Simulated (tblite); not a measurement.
CH6N2Si (charge +1): energy and gradient calculation

- system: CH6N2Si, charge +1, multiplicity 2
- method: GFN1-xTB, U-SCC (tblite 0.8.0)

The geometry is that of the parent species in another charge or spin state. The geometry comes from this level: GFN2-xTB.

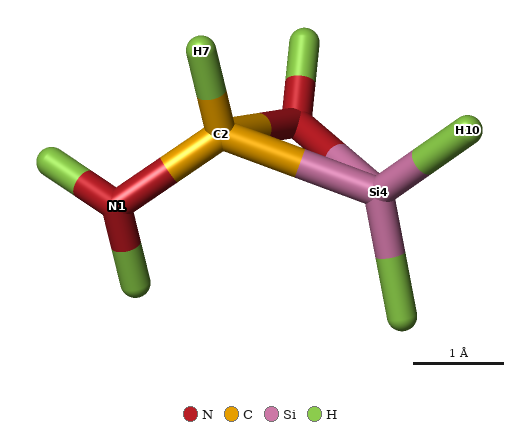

Fig. 1: The structure as given in the input (stick view, seen at a tilt; atoms are numbered from 1 in the order of the input). Bond lengths as drawn: C–H 1.09 Å, C–N 1.42 to 1.49 Å, C–Si 1.87 Å, H–N 1.01 to 1.02 Å, H–Si 1.45 Å and N–Si 1.72 Å.

## Key numbers

- outcome: converged
- total energy: −13.086145 hartree
- largest force: 2.826 eV/Å
- hardware: 1 thread of Intel Xeon @ 2.50GHz (Skylake/Cascade Lake), 189 GiB of memory available, shared host
- peak memory: 0.067 GiB

## The input (calc.py)
```python
import json
import numpy as np
from ase import Atoms
from tblite.ase import TBLite
from ase.units import Hartree
from ase.units import Debye

system = Atoms(
    symbols=["N", "C", "N", "Si", "H", "H", "H", "H", "H", "H"],
    positions=[
        [-0.914700, 1.060460, 0.887550],
        [0.250780, 0.444900, 0.349960],
        [0.186100, 0.031630, -1.084320],
        [0.406800, -1.365370, -0.099050],
        [-1.740090, 0.544090, 0.604890],
        [-1.014700, 2.013250, 0.544180],
        [1.138250, 1.004620, 0.635090],
        [0.760780, 0.485000, -1.776690],
        [-0.771700, -2.208730, -0.136280],
        [1.698480, -2.009840, 0.074660],
    ],
)
start = system.get_positions()

system.calc = TBLite(
    method="GFN1-xTB",
    charge=1,
    multiplicity=2,
    accuracy=0.1,
    spin_polarization=1.0,
    verbosity=0,
)
print(f"Energy: {system.get_potential_energy() / Hartree:.6f} Eh")
print(f"Dipole: {np.linalg.norm(system.get_dipole_moment()) / Debye:.4f} D")
print("Charges:", np.round(system.get_charges(), 4))
print("Forces (eV/angstrom):")
for a, F in zip(system, system.get_forces()):
    print(f"{a.symbol:<2} {F[0]:11.6f} {F[1]:11.6f} {F[2]:11.6f}")
json.dump(dict(energy=system.get_potential_energy(), forces=system.get_forces().tolist(), dipole=system.get_dipole_moment().tolist(), charges=system.get_charges().tolist(),
               symbols=system.get_chemical_symbols(), start=start.tolist(), final=system.positions.tolist()), open("results.json", "w"))
```

Launched with:
```bash
python calc.py
```

## Output
```
Energy: -13.086145 Eh
Dipole: 1.7049 D
Charges: [-0.3665  0.2323 -0.3536  0.5439  0.2433  0.276   0.0835  0.2812  0.0315
  0.0284]
Forces (eV/angstrom):
N     0.405372   -0.819015   -0.968746
C    -0.556196    2.739956    0.409425
N    -0.215991   -1.112031    0.294636
Si   -0.116048   -1.909573   -0.675047
H    -0.198872   -0.027132    0.042152
H     0.286336    0.051619    0.611852
H     0.207637    0.340970   -0.073814
H     0.273184    0.530817    0.156308
H     0.037213    0.112851    0.152322
H    -0.122636    0.091539    0.050912
```

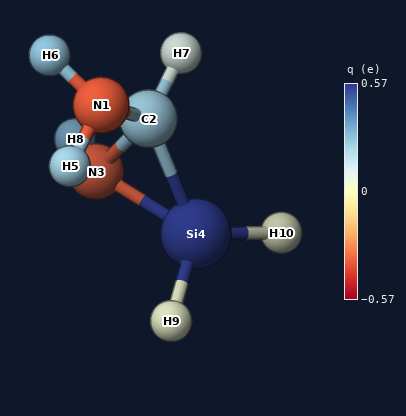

Fig. 2: Mulliken charges, as the colour of each atom (ball-and-stick view, seen at a tilt; atoms are numbered from 1 in the order of the input). By element: N −0.37 to −0.35, C +0.23, Si +0.54 and H +0.03 to +0.28 e.

Time and hardware: the tblite run behind this (10 atoms in its input) needed 0.46 s of wall time on one thread of Intel Xeon at 2.5 GHz (Skylake/Cascade Lake). The machine was shared with other jobs.
